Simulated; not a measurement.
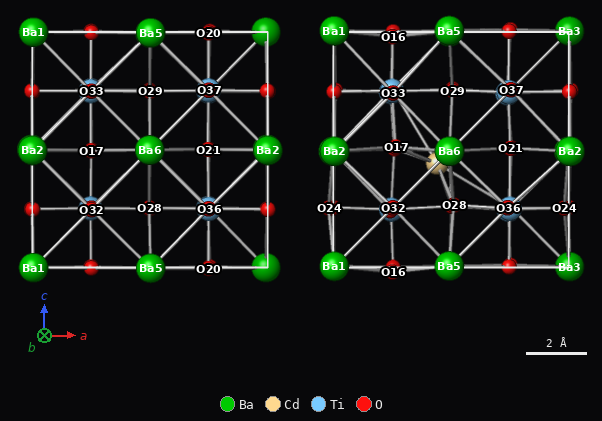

Two geometries of a defect cell of composition Ba7CdTi7O24 (cell charge −1), drawn at one scale. One is the start of a relaxation, the other its converged end. The picture is a ball-and-stick view of the cell of the calculation (origin shifted), seen along the b axis.

All numbers below come from DFT, PBEsol, PAW, plane waves. Settings: plane-wave cutoff 420 eV; k-point mesh 1 × 1 × 1; mesh shifted by (0.25, 0.25, 0.25); collinear spin; atoms relaxed in a fixed cell; force threshold 0.03 eV/Å; at most 80 steps.

Q: Which one is relaxed?

A: The right one is the relaxed one. After 13 geometry steps the energy has fallen by 2.047 eV per cell of the calculation. The largest force component goes from 2.5 to 0.018 eV/Å. The Cd atom moves most: 0.68 Å along [−3 −1 −3]. By element the largest moves are Cd 0.68 Å, O 0.23 Å, Ti 0.14 Å, Ba 0.12 Å. The cell doesn't change. Some distances before and after: Cd–O 2.799 → 3.546 Å, Cd–O 2.818 → 3.387 Å, Cd–O 2.800 → 2.248 Å, Ba–Cd 4.011 → 3.527 Å. Among the angles between lasting bonds that change: Ba–O–Ba 178.7° → 169.0°, Ba–O–Ti 88.9° → 98.3°, Ti–O–Ti 178.6° → 169.3°.

Limits of the set-up: the periodic images lie only 7.9 Å apart, so the values are limited by the cell's size; the cell is charged, on a uniform background, and energies carry no finite-size correction.

Cost: the PBEsol relaxation behind this (39 atoms in its input) took 53 s of wall time on one NVIDIA H100 GPU, with 2 threads of AMD EPYC 7R13. The command was `dft run in.yaml --threads 2 --pin off --max-ram 30400MiB --runs-dir r --events-out ev --progress --plain --backend cuda --devices 0, --max-vram 18GiB`. The host was shared, and the program was a development build.
